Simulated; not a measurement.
Molecular dynamics, with input and output: BH3S2O (part 1 of 3)

System: BH3S2O.
Method: UKS PBE0/6-31G.

It belongs to a series of runs on one base structure; here: dynamics from the start.

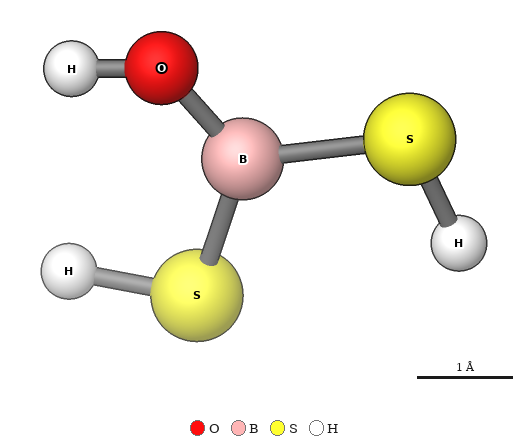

The starting structure (ball-and-stick view, seen at a tilt). Bond lengths as drawn: B–O 1.37 Å, B–S 1.84 to 1.86 Å, H–O 0.97 Å and H–S 1.37 to 1.38 Å.

**Input**
```yaml
crystal:
  periodic: [false, false, false]
  atoms:
    - { symbol: O, position_ang: [-1.255056, 0.701809, 0.394286] }
    - { symbol: B, position_ang: [-0.061656, 0.047137, 0.270591] }
    - { symbol: S, position_ang: [0.803283, -0.303983, 1.856378] }
    - { symbol: S, position_ang: [0.710737, -0.49089, -1.333225] }
    - { symbol: H, position_ang: [-1.799157, 0.936805, -0.370296] }
    - { symbol: H, position_ang: [1.909208, -0.93174, 1.342055] }
    - { symbol: H, position_ang: [-0.24616, -0.027137, -2.20549] }
magnetization:
  spin_polarized: true
basis:
  gaussian: { orbitals: "6-31G" }
hamiltonian:
  xc: pbe0
md:
  timestep: 0.5
  n_steps: 204
  ensemble: nve
  temperature: 500.0
  initial_velocities: maxwell_boltzmann
  seed: 858568
```

Run on 1 thread of Arm Neoverse V2, 24 GiB of memory available, shared host.

Command:
```bash
dft run input.yaml --threads 1 --pin off --max-ram 2048MiB --backend cpu --events-out ev --progress --plain --runs-dir out
```

**The program's output**
```
Engine: dft, aarch64-unknown-linux-gnu
Functional definition: PBE0
  parameter a = 0.25
  parameter kappa = 0.804
  parameter beta = 0.06672455060314922
  exchange = (1 - a)*pbe_x(kappa = kappa, mu = beta*pi^2/3) + a*exact_x
  correlation = pbe_c(beta = beta)
626 factors; integrals over basis functions are off by at most 1.5e-4 eV
mean field evaluation 1: about -24428.0013 eV, gradient 3.0e1 eV
mean field evaluation 2: about -24423.0522 eV, gradient 4.7e1 eV
mean field evaluation 4: about -24431.3862 eV, gradient 1.1e0 eV
mean field evaluation 8: about -24431.4494 eV, gradient 9.0e-3 eV
mean field -24431.44936702 eV, -897.8392040069 hartree, gradient 4.0e-5 eV, S^2 0.000000; 0 other end points of the search recorded, 0 dependent functions left out
the calculation of the forces begins
reference -24431.44938931 eV, -897.8392048258 hartree; 24, 24 occupied and 26, 26 virtual orbitals, 626 factors
md step     0: t =     0.00 fs  T =   500.0 K  F+E_penalty+E_count = -24431.44936702 eV  E_kin = 0.323150 eV  conserved = -24431.12621702 eV  (26 SCF iters)
these checks for a lower state are left out or cut short: starts, cluster_reference, orbital_swaps, neighbouring_geometries, increment
626 factors; integrals over basis functions are off by at most 1.5e-4 eV
mean field evaluation 16: about -24431.3910 eV, gradient 2.4e-3 eV
mean field -24431.44702203 eV, -897.8391178298 hartree, gradient 1.4e-5 eV, S^2 0.000000; 0 other end points of the search recorded, 0 dependent functions left out
the calculation of the forces begins
reference -24431.44704434 eV, -897.8391186499 hartree; 24, 24 occupied and 26, 26 virtual orbitals, 626 factors
md step     1: t =     0.50 fs  T =   496.4 K  F+E_penalty+E_count = -24431.44702203 eV  E_kin = 0.320822 eV  conserved = -24431.12619969 eV  (32 SCF iters)
[... from here on the SCF iterations and repeated set-up lines of each step are left out, up to the last step ...]
md step     2: t =     1.00 fs  T =   485.8 K  F+E_penalty+E_count = -24431.44013804 eV  E_kin = 0.313989 eV  conserved = -24431.12614936 eV  (31 SCF iters)
md step     3: t =     1.50 fs  T =   469.5 K  F+E_penalty+E_count = -24431.42951209 eV  E_kin = 0.303430 eV  conserved = -24431.12608197 eV  (25 SCF iters)
md step     4: t =     2.00 fs  T =   449.0 K  F+E_penalty+E_count = -24431.41621165 eV  E_kin = 0.290196 eV  conserved = -24431.12601606 eV  (25 SCF iters)
md step     5: t =     2.50 fs  T =   426.0 K  F+E_penalty+E_count = -24431.40128430 eV  E_kin = 0.275318 eV  conserved = -24431.12596611 eV  (25 SCF iters)
md step     6: t =     3.00 fs  T =   401.7 K  F+E_penalty+E_count = -24431.38552882 eV  E_kin = 0.259590 eV  conserved = -24431.12593857 eV  (25 SCF iters)
md step     7: t =     3.50 fs  T =   376.7 K  F+E_penalty+E_count = -24431.36939502 eV  E_kin = 0.243465 eV  conserved = -24431.12593022 eV  (27 SCF iters)
md step     8: t =     4.00 fs  T =   351.4 K  F+E_penalty+E_count = -24431.35303503 eV  E_kin = 0.227105 eV  conserved = -24431.12593000 eV  (25 SCF iters)
md step     9: t =     4.50 fs  T =   325.8 K  F+E_penalty+E_count = -24431.33647549 eV  E_kin = 0.210552 eV  conserved = -24431.12592393 eV  (26 SCF iters)
md step    10: t =     5.00 fs  T =   300.1 K  F+E_penalty+E_count = -24431.31983314 eV  E_kin = 0.193931 eV  conserved = -24431.12590165 eV  (26 SCF iters)
md step    11: t =     5.50 fs  T =   274.8 K  F+E_penalty+E_count = -24431.30347189 eV  E_kin = 0.177610 eV  conserved = -24431.12586191 eV  (27 SCF iters)
md step    12: t =     6.00 fs  T =   251.0 K  F+E_penalty+E_count = -24431.28801869 eV  E_kin = 0.162205 eV  conserved = -24431.12581391 eV  (26 SCF iters)
md step    13: t =     6.50 fs  T =   229.7 K  F+E_penalty+E_count = -24431.27422249 eV  E_kin = 0.148450 eV  conserved = -24431.12577243 eV  (26 SCF iters)
md step    14: t =     7.00 fs  T =   211.9 K  F+E_penalty+E_count = -24431.26273007 eV  E_kin = 0.136981 eV  conserved = -24431.12574902 eV  (26 SCF iters)
md step    15: t =     7.50 fs  T =   198.3 K  F+E_penalty+E_count = -24431.25390764 eV  E_kin = 0.128162 eV  conserved = -24431.12574591 eV  (27 SCF iters)
md step    16: t =     8.00 fs  T =   188.8 K  F+E_penalty+E_count = -24431.24780705 eV  E_kin = 0.122052 eV  conserved = -24431.12575523 eV  (27 SCF iters)
md step    17: t =     8.50 fs  T =   183.4 K  F+E_penalty+E_count = -24431.24428429 eV  E_kin = 0.118519 eV  conserved = -24431.12576512 eV  (27 SCF iters)
md step    18: t =     9.00 fs  T =   181.7 K  F+E_penalty+E_count = -24431.24318068 eV  E_kin = 0.117413 eV  conserved = -24431.12576776 eV  (26 SCF iters)
md step    19: t =     9.50 fs  T =   183.6 K  F+E_penalty+E_count = -24431.24444728 eV  E_kin = 0.118684 eV  conserved = -24431.12576283 eV  (29 SCF iters)
md step    20: t =    10.00 fs  T =   189.4 K  F+E_penalty+E_count = -24431.24814507 eV  E_kin = 0.122386 eV  conserved = -24431.12575861 eV  (26 SCF iters)
md step    21: t =    10.50 fs  T =   198.9 K  F+E_penalty+E_count = -24431.25432230 eV  E_kin = 0.128556 eV  conserved = -24431.12576634 eV  (27 SCF iters)
md step    22: t =    11.00 fs  T =   212.0 K  F+E_penalty+E_count = -24431.26283965 eV  E_kin = 0.137044 eV  conserved = -24431.12579520 eV  (27 SCF iters)
md step    23: t =    11.50 fs  T =   228.0 K  F+E_penalty+E_count = -24431.27322632 eV  E_kin = 0.147378 eV  conserved = -24431.12584805 eV  (26 SCF iters)
md step    24: t =    12.00 fs  T =   245.6 K  F+E_penalty+E_count = -24431.28463543 eV  E_kin = 0.158716 eV  conserved = -24431.12591935 eV  (27 SCF iters)
md step    25: t =    12.50 fs  T =   262.9 K  F+E_penalty+E_count = -24431.29593238 eV  E_kin = 0.169937 eV  conserved = -24431.12599565 eV  (25 SCF iters)
md step    26: t =    13.00 fs  T =   278.3 K  F+E_penalty+E_count = -24431.30590637 eV  E_kin = 0.179847 eV  conserved = -24431.12605936 eV  (25 SCF iters)
md step    27: t =    13.50 fs  T =   290.0 K  F+E_penalty+E_count = -24431.31354911 eV  E_kin = 0.187455 eV  conserved = -24431.12609407 eV  (26 SCF iters)
md step    28: t =    14.00 fs  T =   297.4 K  F+E_penalty+E_count = -24431.31830867 eV  E_kin = 0.192217 eV  conserved = -24431.12609136 eV  (25 SCF iters)
md step    29: t =    14.50 fs  T =   300.4 K  F+E_penalty+E_count = -24431.32021191 eV  E_kin = 0.194155 eV  conserved = -24431.12605705 eV  (26 SCF iters)
md step    30: t =    15.00 fs  T =   299.8 K  F+E_penalty+E_count = -24431.31977730 eV  E_kin = 0.193768 eV  conserved = -24431.12600886 eV  (26 SCF iters)
md step    31: t =    15.50 fs  T =   296.7 K  F+E_penalty+E_count = -24431.31773755 eV  E_kin = 0.191768 eV  conserved = -24431.12597003 eV  (25 SCF iters)
md step    32: t =    16.00 fs  T =   292.0 K  F+E_penalty+E_count = -24431.31468739 eV  E_kin = 0.188731 eV  conserved = -24431.12595649 eV  (27 SCF iters)
md step    33: t =    16.50 fs  T =   286.0 K  F+E_penalty+E_count = -24431.31083712 eV  E_kin = 0.184868 eV  conserved = -24431.12596923 eV  (26 SCF iters)
md step    34: t =    17.00 fs  T =   278.5 K  F+E_penalty+E_count = -24431.30599383 eV  E_kin = 0.179999 eV  conserved = -24431.12599504 eV  (26 SCF iters)
md step    35: t =    17.50 fs  T =   268.8 K  F+E_penalty+E_count = -24431.29976117 eV  E_kin = 0.173746 eV  conserved = -24431.12601563 eV  (26 SCF iters)
md step    36: t =    18.00 fs  T =   256.5 K  F+E_penalty+E_count = -24431.29182484 eV  E_kin = 0.165808 eV  conserved = -24431.12601690 eV  (27 SCF iters)
md step    37: t =    18.50 fs  T =   241.6 K  F+E_penalty+E_count = -24431.28216814 eV  E_kin = 0.156173 eV  conserved = -24431.12599562 eV  (26 SCF iters)
md step    38: t =    19.00 fs  T =   224.6 K  F+E_penalty+E_count = -24431.27112346 eV  E_kin = 0.145165 eV  conserved = -24431.12595859 eV  (26 SCF iters)
md step    39: t =    19.50 fs  T =   206.3 K  F+E_penalty+E_count = -24431.25926874 eV  E_kin = 0.133351 eV  conserved = -24431.12591766 eV  (25 SCF iters)
md step    40: t =    20.00 fs  T =   187.8 K  F+E_penalty+E_count = -24431.24724617 eV  E_kin = 0.121363 eV  conserved = -24431.12588331 eV  (25 SCF iters)
md step    41: t =    20.50 fs  T =   169.8 K  F+E_penalty+E_count = -24431.23559958 eV  E_kin = 0.109739 eV  conserved = -24431.12586021 eV  (25 SCF iters)
md step    42: t =    21.00 fs  T =   153.0 K  F+E_penalty+E_count = -24431.22470209 eV  E_kin = 0.098857 eV  conserved = -24431.12584526 eV  (29 SCF iters)
md step    43: t =    21.50 fs  T =   137.7 K  F+E_penalty+E_count = -24431.21480192 eV  E_kin = 0.088972 eV  conserved = -24431.12582989 eV  (26 SCF iters)
md step    44: t =    22.00 fs  T =   124.3 K  F+E_penalty+E_count = -24431.20615638 eV  E_kin = 0.080352 eV  conserved = -24431.12580452 eV  (26 SCF iters)
md step    45: t =    22.50 fs  T =   113.6 K  F+E_penalty+E_count = -24431.19917684 eV  E_kin = 0.073412 eV  conserved = -24431.12576530 eV  (26 SCF iters)
md step    46: t =    23.00 fs  T =   106.4 K  F+E_penalty+E_count = -24431.19448154 eV  E_kin = 0.068762 eV  conserved = -24431.12571937 eV  (25 SCF iters)
md step    47: t =    23.50 fs  T =   103.8 K  F+E_penalty+E_count = -24431.19278190 eV  E_kin = 0.067098 eV  conserved = -24431.12568413 eV  (25 SCF iters)
md step    48: t =    24.00 fs  T =   106.7 K  F+E_penalty+E_count = -24431.19461753 eV  E_kin = 0.068940 eV  conserved = -24431.12567791 eV  (25 SCF iters)
md step    49: t =    24.50 fs  T =   115.1 K  F+E_penalty+E_count = -24431.20007193 eV  E_kin = 0.074362 eV  conserved = -24431.12571006 eV  (26 SCF iters)
md step    50: t =    25.00 fs  T =   128.2 K  F+E_penalty+E_count = -24431.20863865 eV  E_kin = 0.082866 eV  conserved = -24431.12577227 eV  (25 SCF iters)
md step    51: t =    25.50 fs  T =   144.7 K  F+E_penalty+E_count = -24431.21934868 eV  E_kin = 0.093506 eV  conserved = -24431.12584315 eV  (26 SCF iters)
md step    52: t =    26.00 fs  T =   162.8 K  F+E_penalty+E_count = -24431.23110445 eV  E_kin = 0.105206 eV  conserved = -24431.12589869 eV  (25 SCF iters)
md step    53: t =    26.50 fs  T =   181.2 K  F+E_penalty+E_count = -24431.24305146 eV  E_kin = 0.117127 eV  conserved = -24431.12592411 eV  (26 SCF iters)
md step    54: t =    27.00 fs  T =   199.4 K  F+E_penalty+E_count = -24431.25480716 eV  E_kin = 0.128888 eV  conserved = -24431.12591922 eV  (25 SCF iters)
md step    55: t =    27.50 fs  T =   217.5 K  F+E_penalty+E_count = -24431.26646224 eV  E_kin = 0.140566 eV  conserved = -24431.12589648 eV  (27 SCF iters)
md step    56: t =    28.00 fs  T =   236.0 K  F+E_penalty+E_count = -24431.27838492 eV  E_kin = 0.152511 eV  conserved = -24431.12587431 eV  (27 SCF iters)
md step    57: t =    28.50 fs  T =   255.4 K  F+E_penalty+E_count = -24431.29093161 eV  E_kin = 0.165062 eV  conserved = -24431.12586953 eV  (26 SCF iters)
md step    58: t =    29.00 fs  T =   275.9 K  F+E_penalty+E_count = -24431.30418223 eV  E_kin = 0.178291 eV  conserved = -24431.12589110 eV  (27 SCF iters)
md step    59: t =    29.50 fs  T =   296.9 K  F+E_penalty+E_count = -24431.31779470 eV  E_kin = 0.191857 eV  conserved = -24431.12593792 eV  (26 SCF iters)
md step    60: t =    30.00 fs  T =   317.2 K  F+E_penalty+E_count = -24431.33102211 eV  E_kin = 0.205023 eV  conserved = -24431.12599929 eV  (27 SCF iters)
md step    61: t =    30.50 fs  T =   335.5 K  F+E_penalty+E_count = -24431.34288283 eV  E_kin = 0.216824 eV  conserved = -24431.12605857 eV  (27 SCF iters)
md step    62: t =    31.00 fs  T =   350.2 K  F+E_penalty+E_count = -24431.35241902 eV  E_kin = 0.226318 eV  conserved = -24431.12610090 eV  (26 SCF iters)
md step    63: t =    31.50 fs  T =   360.2 K  F+E_penalty+E_count = -24431.35893635 eV  E_kin = 0.232818 eV  conserved = -24431.12611835 eV  (26 SCF iters)
md step    64: t =    32.00 fs  T =   365.2 K  F+E_penalty+E_count = -24431.36212903 eV  E_kin = 0.236016 eV  conserved = -24431.12611324 eV  (26 SCF iters)
md step    65: t =    32.50 fs  T =   365.1 K  F+E_penalty+E_count = -24431.36204469 eV  E_kin = 0.235949 eV  conserved = -24431.12609593 eV  (27 SCF iters)
md step    66: t =    33.00 fs  T =   360.3 K  F+E_penalty+E_count = -24431.35893060 eV  E_kin = 0.232853 eV  conserved = -24431.12607758 eV  (25 SCF iters)
md step    67: t =    33.50 fs  T =   351.2 K  F+E_penalty+E_count = -24431.35306980 eV  E_kin = 0.227008 eV  conserved = -24431.12606213 eV  (26 SCF iters)
md step    68: t =    34.00 fs  T =   338.3 K  F+E_penalty+E_count = -24431.34471527 eV  E_kin = 0.218669 eV  conserved = -24431.12604602 eV  (26 SCF iters)
md step    69: t =    34.50 fs  T =   322.0 K  F+E_penalty+E_count = -24431.33414436 eV  E_kin = 0.208124 eV  conserved = -24431.12602063 eV  (26 SCF iters)
md step    70: t =    35.00 fs  T =   303.0 K  F+E_penalty+E_count = -24431.32177868 eV  E_kin = 0.195798 eV  conserved = -24431.12598063 eV  (27 SCF iters)
md step    71: t =    35.50 fs  T =   282.1 K  F+E_penalty+E_count = -24431.30826297 eV  E_kin = 0.182335 eV  conserved = -24431.12592790 eV  (27 SCF iters)
md step    72: t =    36.00 fs  T =   260.8 K  F+E_penalty+E_count = -24431.29443686 eV  E_kin = 0.168566 eV  conserved = -24431.12587106 eV  (27 SCF iters)
md step    73: t =    36.50 fs  T =   240.4 K  F+E_penalty+E_count = -24431.28119934 eV  E_kin = 0.155377 eV  conserved = -24431.12582238 eV  (26 SCF iters)
md step    74: t =    37.00 fs  T =   222.1 K  F+E_penalty+E_count = -24431.26931972 eV  E_kin = 0.143527 eV  conserved = -24431.12579247 eV  (26 SCF iters)
md step    75: t =    37.50 fs  T =   206.5 K  F+E_penalty+E_count = -24431.25927216 eV  E_kin = 0.133486 eV  conserved = -24431.12578649 eV  (26 SCF iters)
md step    76: t =    38.00 fs  T =   194.0 K  F+E_penalty+E_count = -24431.25115581 eV  E_kin = 0.125354 eV  conserved = -24431.12580215 eV  (27 SCF iters)
md step    77: t =    38.50 fs  T =   184.0 K  F+E_penalty+E_count = -24431.24473194 eV  E_kin = 0.118902 eV  conserved = -24431.12583010 eV  (26 SCF iters)
md step    78: t =    39.00 fs  T =   175.9 K  F+E_penalty+E_count = -24431.23957136 eV  E_kin = 0.113715 eV  conserved = -24431.12585670 eV  (26 SCF iters)
md step    79: t =    39.50 fs  T =   169.3 K  F+E_penalty+E_count = -24431.23526867 eV  E_kin = 0.109400 eV  conserved = -24431.12586849 eV  (27 SCF iters)
md step    80: t =    40.00 fs  T =   163.7 K  F+E_penalty+E_count = -24431.23165008 eV  E_kin = 0.105792 eV  conserved = -24431.12585782 eV  (25 SCF iters)
md step    81: t =    40.50 fs  T =   159.5 K  F+E_penalty+E_count = -24431.22888867 eV  E_kin = 0.103062 eV  conserved = -24431.12582714 eV  (27 SCF iters)
md step    82: t =    41.00 fs  T =   157.3 K  F+E_penalty+E_count = -24431.22746286 eV  E_kin = 0.101674 eV  conserved = -24431.12578932 eV  (27 SCF iters)
md step    83: t =    41.50 fs  T =   158.1 K  F+E_penalty+E_count = -24431.22795487 eV  E_kin = 0.102192 eV  conserved = -24431.12576305 eV  (24 SCF iters)
md step    84: t =    42.00 fs  T =   162.5 K  F+E_penalty+E_count = -24431.23076623 eV  E_kin = 0.105002 eV  conserved = -24431.12576394 eV  (24 SCF iters)
md step    85: t =    42.50 fs  T =   170.3 K  F+E_penalty+E_count = -24431.23588361 eV  E_kin = 0.110088 eV  conserved = -24431.12579578 eV  (24 SCF iters)
md step    86: t =    43.00 fs  T =   181.0 K  F+E_penalty+E_count = -24431.24281547 eV  E_kin = 0.116966 eV  conserved = -24431.12584992 eV  (26 SCF iters)
md step    87: t =    43.50 fs  T =   193.1 K  F+E_penalty+E_count = -24431.25072513 eV  E_kin = 0.124815 eV  conserved = -24431.12591009 eV  (24 SCF iters)
md step    88: t =    44.00 fs  T =   205.4 K  F+E_penalty+E_count = -24431.25868602 eV  E_kin = 0.132726 eV  conserved = -24431.12595977 eV  (24 SCF iters)
md step    89: t =    44.50 fs  T =   216.5 K  F+E_penalty+E_count = -24431.26593419 eV  E_kin = 0.139945 eV  conserved = -24431.12598944 eV  (29 SCF iters)
md step    90: t =    45.00 fs  T =   225.9 K  F+E_penalty+E_count = -24431.27201186 eV  E_kin = 0.146013 eV  conserved = -24431.12599918 eV  (29 SCF iters)
md step    91: t =    45.50 fs  T =   233.3 K  F+E_penalty+E_count = -24431.27676611 eV  E_kin = 0.150770 eV  conserved = -24431.12599596 eV  (29 SCF iters)
md step    92: t =    46.00 fs  T =   238.7 K  F+E_penalty+E_count = -24431.28023732 eV  E_kin = 0.154248 eV  conserved = -24431.12598979 eV  (29 SCF iters)
md step    93: t =    46.50 fs  T =   242.2 K  F+E_penalty+E_count = -24431.28250489 eV  E_kin = 0.156517 eV  conserved = -24431.12598835 eV  (29 SCF iters)
md step    94: t =    47.00 fs  T =   243.8 K  F+E_penalty+E_count = -24431.28356590 eV  E_kin = 0.157572 eV  conserved = -24431.12599420 eV  (29 SCF iters)
md step    95: t =    47.50 fs  T =   243.4 K  F+E_penalty+E_count = -24431.28329814 eV  E_kin = 0.157295 eV  conserved = -24431.12600355 eV  (29 SCF iters)
md step    96: t =    48.00 fs  T =   240.6 K  F+E_penalty+E_count = -24431.28152557 eV  E_kin = 0.155518 eV  conserved = -24431.12600715 eV  (29 SCF iters)
md step    97: t =    48.50 fs  T =   235.4 K  F+E_penalty+E_count = -24431.27816258 eV  E_kin = 0.152167 eV  conserved = -24431.12599577 eV  (29 SCF iters)
md step    98: t =    49.00 fs  T =   228.1 K  F+E_penalty+E_count = -24431.27336183 eV  E_kin = 0.147397 eV  conserved = -24431.12596524 eV  (29 SCF iters)
md step    99: t =    49.50 fs  T =   219.2 K  F+E_penalty+E_count = -24431.26757358 eV  E_kin = 0.141651 eV  conserved = -24431.12592223 eV  (29 SCF iters)
md step   100: t =    50.00 fs  T =   209.7 K  F+E_penalty+E_count = -24431.26144094 eV  E_kin = 0.135558 eV  conserved = -24431.12588333 eV  (29 SCF iters)
md step   101: t =    50.50 fs  T =   200.6 K  F+E_penalty+E_count = -24431.25554666 eV  E_kin = 0.129680 eV  conserved = -24431.12586658 eV  (24 SCF iters)
md step   102: t =    51.00 fs  T =   192.3 K  F+E_penalty+E_count = -24431.25013766 eV  E_kin = 0.124257 eV  conserved = -24431.12588045 eV  (24 SCF iters)
md step   103: t =    51.50 fs  T =   184.3 K  F+E_penalty+E_count = -24431.24500152 eV  E_kin = 0.119086 eV  conserved = -24431.12591598 eV  (24 SCF iters)
md step   104: t =    52.00 fs  T =   175.8 K  F+E_penalty+E_count = -24431.23960174 eV  E_kin = 0.113651 eV  conserved = -24431.12595090 eV  (23 SCF iters)
md step   105: t =    52.50 fs  T =   166.3 K  F+E_penalty+E_count = -24431.23341510 eV  E_kin = 0.107453 eV  conserved = -24431.12596189 eV  (24 SCF iters)
md step   106: t =    53.00 fs  T =   155.3 K  F+E_penalty+E_count = -24431.22628812 eV  E_kin = 0.100351 eV  conserved = -24431.12593695 eV  (25 SCF iters)
md step   107: t =    53.50 fs  T =   143.5 K  F+E_penalty+E_count = -24431.21862410 eV  E_kin = 0.092744 eV  conserved = -24431.12588002 eV  (23 SCF iters)
md step   108: t =    54.00 fs  T =   132.3 K  F+E_penalty+E_count = -24431.21132030 eV  E_kin = 0.085512 eV  conserved = -24431.12580857 eV  (23 SCF iters)
```

Run time: the PBE0/6-31G dynamics run behind this (7 atoms in its input) needed 10 min (wall time) on one thread of Arm Neoverse V2. The machine was shared, and the program was a development build.
